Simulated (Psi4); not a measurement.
# CH4AlClO (SMILES C[O][AlH][Cl]): MP2/cc-pVDZ

Aim: the vertical ionisation energy of CH4AlClO at MP2/cc-pVDZ, from 2 runs. 

Program for the calculation: Psi4 1.11.

14 further runs of the same task are left out: 12 that didn't finish, 2 set aside as unsound or not needed. Runs told in other sessions of the task aren't counted.

### Step 1. The molecule

CH4AlClO has 8 atoms, charge 0, and is taken as a singlet. As SMILES, `C[O][AlH][Cl]`. Geometry: relaxed at PBE0-D4/def2-TZVP. This is one conformer, not always the lowest.

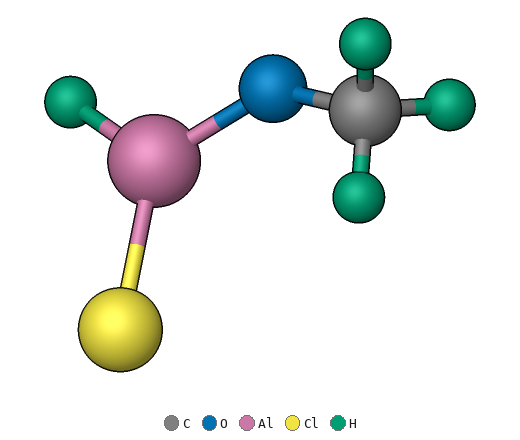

The structure, seen from a chosen angle (carbon grey, oxygen blue, aluminium pink, chlorine yellow, hydrogen teal).

### Step 2. A single-point energy at MP2/cc-pVDZ

input.inp

```
memory 1.6 GB

molecule {
  0 1
  C      0.132200     1.250600     0.263000
  O      0.645300     0.052000    -0.246000
  Al     0.103400    -1.519700    -0.426600
  Cl    -1.829000    -2.007800     0.224400
  H      0.118400     2.012400    -0.522500
  H     -0.886500     1.136200     0.650000
  H      0.770200     1.612600     1.075000
  H      1.038000    -2.593300    -1.072900
  symmetry c1
}

set puream true
set scf_type pk
set num_frozen_docc 12
set mp2_type conv

energy("mp2/cc-pVDZ")
```

Started as:

```bash
$ psi4 input.inp input.out -n 1
```

input.out:

```text
[...]
  Running in c1 symmetry.
[...]
  Nuclear repulsion =  196.040773346777712
[...]
  Multiplicity = 1
[...]
  Nalpha       = 24
  Nbeta        = 24
[...]
    Number of basis functions: 84
[...]
   @RHF iter   1:  -816.50364542848138   -8.76189e-01   5.18022e-03 DIIS/ADIIS
[...]
   @RHF iter  11:  -816.59547335771026   -2.04636e-12   6.00542e-09 DIIS
[...]
    Orbital Energies [Eh]
    ---------------------
    Doubly Occupied:
       1A   -104.815273     2A    -58.523336     3A    -20.547018
       4A    -11.284431     5A    -10.544077     6A     -8.010912
       7A     -8.008933     8A     -8.008761     9A     -4.936887
      10A     -3.252020    11A     -3.251849    12A     -3.249636
      13A     -1.337481    14A     -1.078617    15A     -0.921967
      16A     -0.662185    17A     -0.622005    18A     -0.617951
      19A     -0.552799    20A     -0.487103    21A     -0.472360
      22A     -0.457271    23A     -0.453419    24A     -0.448450
[...]
  @RHF Final Energy:  -816.59547335771026
   => Energetics <=
    Nuclear Repulsion Energy =            196.0407733467777120
    One-Electron Energy =               -1520.1830121697050799
    Two-Electron Energy =                 507.5467654652170495
    Total Energy =                       -816.5954733577102616
[...]
 Multipole Moments:
 ------------------------------------------------------------------------------------
     Multipole            Electronic (a.u.)      Nuclear  (a.u.)        Total (a.u.)
 ------------------------------------------------------------------------------------
 L = 1.  Multiply by 2.5417464519 to convert [e a0] to [Debye]
 Dipole X            :         -3.3524905            3.5374040            0.1849135
 Dipole Y            :         -6.8141494            7.1758341            0.3616847
 Dipole Z            :         -0.3808290            0.3982387            0.0174097
 Magnitude           :                                                    0.4065856
[...]
	SCS-MP2 Total Energy (a.u.)        :  -817.11123141412645
	SOS-MP2 Total Energy (a.u.)        :  -817.06865102944244
	SCSN-MP2 Total Energy (a.u.)       :  -816.82029778884203
[...]
	SOS-PI-MP2 Total Energy (a.u.)     :  -817.14751397473117
[...]
	MP2 Total Energy (a.u.)            :  -817.11752923820586
[...]
```

Run time: 11 s. Hardware: 1 thread of Intel Xeon 6975P-C (Granite Rapids), shared host; peak memory 0.39 GiB.

### Step 3. The doublet cation, same level

input.dat

```
memory 1600 mb

molecule {
  1 2
  C      0.132200     1.250600     0.263000
  O      0.645300     0.052000    -0.246000
  Al     0.103400    -1.519700    -0.426600
  Cl    -1.829000    -2.007800     0.224400
  H      0.118400     2.012400    -0.522500
  H     -0.886500     1.136200     0.650000
  H      0.770200     1.612600     1.075000
  H      1.038000    -2.593300    -1.072900
  units angstrom
  symmetry c1
}

set {
  basis                   cc-pVDZ
  reference               uhf
  puream                  true
  scf_type                pk
  num_frozen_docc         12
  mp2_type                conv
  maxiter                 100
  soscf                   true
  soscf_start_convergence 0.001
}

energy('mp2')
print_variables()
```

Started as:

```bash
$ psi4 input.dat output.dat -n 1
```

output.dat:

```text
[...]
  Running in c1 symmetry.
[...]
  Nuclear repulsion =  196.040773346777712
[...]
  Multiplicity = 2
[...]
  Nalpha       = 24
  Nbeta        = 23
[...]
    Number of basis functions: 84
[...]
   @UHF iter   1:  -816.04603994880415   -4.18584e-01   5.33068e-03 ADIIS/DIIS
[...]
   @UHF iter  74:  -816.19317021690244   -2.27374e-12   9.08569e-09 SOSCF, nmicro=conv
[...]
   @S^2 Observed:                7.583054574E-01
[...]
    Orbital Energies [Eh]
    ---------------------
    Alpha Occupied:
       1A   -105.212613     2A    -58.743792     3A    -20.731784
       4A    -11.433933     5A    -10.940183     6A     -8.425233
       7A     -8.401175     8A     -8.399145     9A     -5.159351
      10A     -3.474689    11A     -3.473146    12A     -3.471083
      13A     -1.516072    14A     -1.480209    15A     -1.078523
      16A     -0.901226    17A     -0.897305    18A     -0.824904
      19A     -0.817719    20A     -0.779178    21A     -0.778710
      22A     -0.681571    23A     -0.630291    24A     -0.614715
    Alpha Virtual:
      25A     -0.118264    26A     -0.097783    27A     -0.033841
[...]
  @UHF Final Energy:  -816.19317021690244
   => Energetics <=
    Nuclear Repulsion Energy =            196.0407733467777120
    One-Electron Energy =               -1507.9053104513718608
    Two-Electron Energy =                 495.6713668876917041
    Total Energy =                       -816.1931702169024447
  UHF NO Occupations:
  HONO-2 :   22  A 1.9991728
  HONO-1 :   23  A 1.9969597
  HONO-0 :   24  A 1.0000000
  LUNO+0 :   25  A 0.0030403
  LUNO+1 :   26  A 0.0008272
[...]
 Multipole Moments:
 ------------------------------------------------------------------------------------
     Multipole            Electronic (a.u.)      Nuclear  (a.u.)        Total (a.u.)
 ------------------------------------------------------------------------------------
 L = 1.  Multiply by 2.5417464519 to convert [e a0] to [Debye]
 Dipole X            :         -4.7451307            3.5374040           -1.2077267
 Dipole Y            :         -8.2235146            7.1758341           -1.0476805
 Dipole Z            :         -0.1794898            0.3982387            0.2187489
 Magnitude           :                                                    1.6137191
[...]
	SCS-MP2 Total Energy (a.u.)        :  -816.68485610403525
	SOS-MP2 Total Energy (a.u.)        :  -816.68307156212074
	SCSN-MP2 Total Energy (a.u.)       :  -816.40156791380684
[...]
	SOS-PI-MP2 Total Energy (a.u.)     :  -816.72075628098378
[...]
	MP2 Total Energy (a.u.)            :  -816.68842518786403
[...]
```

It took 44 s on 1 thread of Intel Xeon 6975P-C (Granite Rapids), shared host; peak memory 0.42 GiB.

### Step 4. Outcome

Level: MP2/cc-pVDZ, 12 core orbitals frozen.

```
                                                                  quantity          value
                                            singlet CH4AlClO: total energy  -817.11753 Eh
                     singlet CH4AlClO: HOMO energy (Hartree–Fock orbitals)      -12.20 eV
                     singlet CH4AlClO: LUMO energy (Hartree–Fock orbitals)        2.02 eV
                   singlet CH4AlClO: HOMO–LUMO gap (Hartree–Fock orbitals)       14.22 eV
            singlet CH4AlClO: correlation energy (12 core orbitals frozen)     -522.1 mEh
                                              doublet cation: total energy  -816.68843 Eh
doublet cation: HOMO energy (Hartree–Fock orbitals) (highest over α and β)      -16.71 eV
 doublet cation: LUMO energy (Hartree–Fock orbitals) (lowest over α and β)       -9.54 eV
              doublet cation: correlation energy (12 core orbitals frozen)     -495.3 mEh
                         doublet cation: ⟨S²⟩ of the reference determinant          0.758
                        vertical ionisation energy (to the doublet cation)      11.677 eV
```

Removing an electron at fixed nuclei costs 11.68 eV (1127 kJ/mol).
